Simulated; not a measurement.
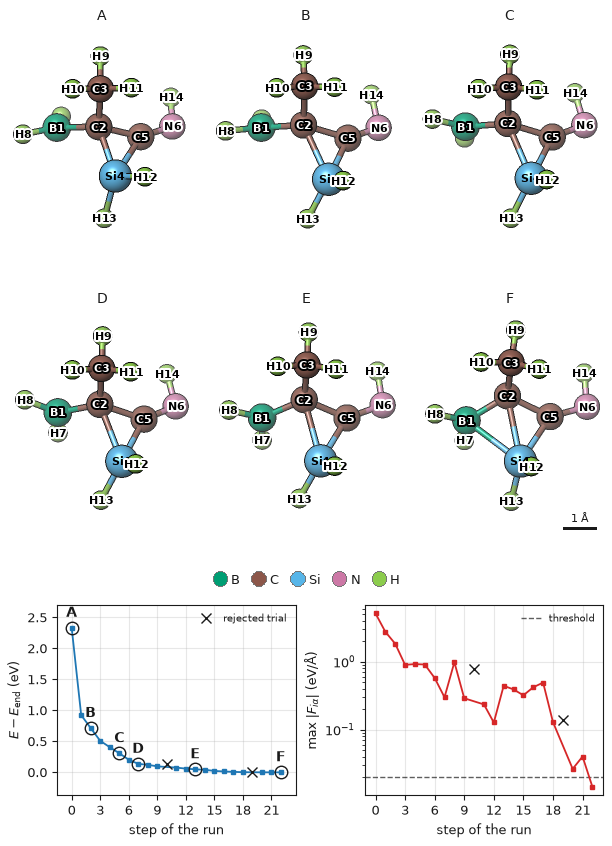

Frames of a relaxation of C₃H₈BNSi, marked on the history of the run. Style: ball-and-stick. Shown from a free direction.

The run prepares the start of a later molecular dynamics calculation, from a guessed geometry.

Level of theory: RKS r2SCANh/STO-3G.

Input
```yaml
crystal:
  periodic: [false, false, false]
  atoms:
    - { symbol: B, position_ang: [-0.8133, -1.4438, -0.6226] }
    - { symbol: C, position_ang: [0.0314, -0.1705, -0.1763] }
    - { symbol: C, position_ang: [1.367, -0.4933, 0.4167] }
    - { symbol: Si, position_ang: [0.0632, 1.2005, -1.2565] }
    - { symbol: C, position_ang: [-0.7164, 0.8794, 0.5391] }
    - { symbol: "N", position_ang: [-1.3532, 1.3083, 1.5911] }
    - { symbol: H, position_ang: [-1.7005, -1.7862, 0.0734] }
    - { symbol: H, position_ang: [-0.4512, -2.075, -1.5223] }
    - { symbol: H, position_ang: [1.2734, -1.1448, 1.3514] }
    - { symbol: H, position_ang: [2.0338, -1.0137, -0.2973] }
    - { symbol: H, position_ang: [1.9226, 0.4219, 0.7891] }
    - { symbol: H, position_ang: [1.0506, 2.2283, -1.1186] }
    - { symbol: H, position_ang: [-1.2209, 1.3822, -2.1561] }
    - { symbol: H, position_ang: [-1.4993, 0.6774, 2.4177] }
basis:
  gaussian: { orbitals: STO-3G }
hamiltonian:
  xc: r2scanh
relax:
  f_tol: 0.02
  max_steps: 40
scf:
  lower_state_search: "off"
```

Command:
```bash
dft run input.yaml --threads 1 --pin off --max-ram 2048MiB --backend cpu --events-out ev --progress --plain --runs-dir out
```

### What happens along the run?

After 20 accepted moves (22 points after the start) the energy has fallen by 2.332 eV. Largest force component: 5.1 eV/Å at the start, 0.014 eV/Å at the end. The line search rejected the trial steps at points 10, 19 of the run, counted from 0. H7 moves most after the best rigid fit: 1.35 Å. By element the largest moves are H 1.35 Å, Si 0.59 Å, C 0.51 Å, B 0.46 Å, N 0.28 Å. Near-neighbour distances that change, for instance: B1–Si4 2.857 → 2.196 Å, C2–Si4 1.746 → 2.079 Å, Si4–H13 1.578 → 1.442 Å, Si4–C5 1.984 → 1.848 Å. Among the angles between lasting bonds that change: B1–C2–Si4 117.7° → 73.7°, C2–Si4–H13 115.4° → 133.0°, C5–Si4–H13 102.4° → 119.8°. From step 0 to 2: Si4 moves most (0.39 Å), energy −1.618 eV. From step 2 to 5: H7 moves most (0.57 Å), energy −0.406 eV. From step 5 to 7: H7 moves most (0.39 Å), energy −0.172 eV. From step 7 to 13: H8 moves most (0.40 Å), energy −0.087 eV. From step 13 to 22: H13 moves most (0.34 Å), energy −0.049 eV.

```csv
step,"E − E(0), eV","largest force component, eV/Å",note
0,0.0000,5.1209,
1,-1.4086,2.7470,
2,-1.6177,1.8333,
3,-1.8237,0.8982,
4,-1.9257,0.9214,
5,-2.0239,0.9082,
6,-2.1283,0.5760,
7,-2.1961,0.2999,
8,-2.2105,0.9824,
9,-2.2356,0.2902,
10,-2.1999,0.7912,rejected
11,-2.2557,0.2351,
12,-2.2725,0.1276,
13,-2.2833,0.4421,
14,-2.2911,0.3911,
15,-2.3093,0.3204,
16,-2.3185,0.4204,
17,-2.3245,0.4926,
18,-2.3299,0.1293,
19,-2.3278,0.1366,rejected
20,-2.3321,0.0266,
21,-2.3323,0.0403,
22,-2.3324,0.0145,
```

Limits of the set-up: STO-3G is a minimal basis, so the numbers are rough.

Timing: the r2SCANh/STO-3G relaxation behind this (14 atoms in its input) took 95 s (wall time) on one thread of Arm Neoverse V2. The host was shared, and the program was a development build.
